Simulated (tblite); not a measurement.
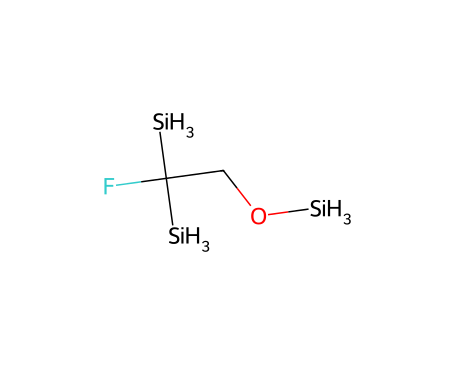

The picture comes from a calculation with tblite.

> Give its SMILES.

FC([SiH3])([SiH3])CO[SiH3]

> What is the molecular formula?

C2H11FOSi3.

> An optimisation with GFN2-xTB gave a structure of which point group?

C1. Other conformers may differ.

Timing: the GFN2-xTB harmonic vibrations run behind this (18 atoms in its input) needed 1.3 s (wall time) on one thread of Arm Neoverse N1, with a peak memory of 0.18 GiB. The host was shared, so the time is rough.
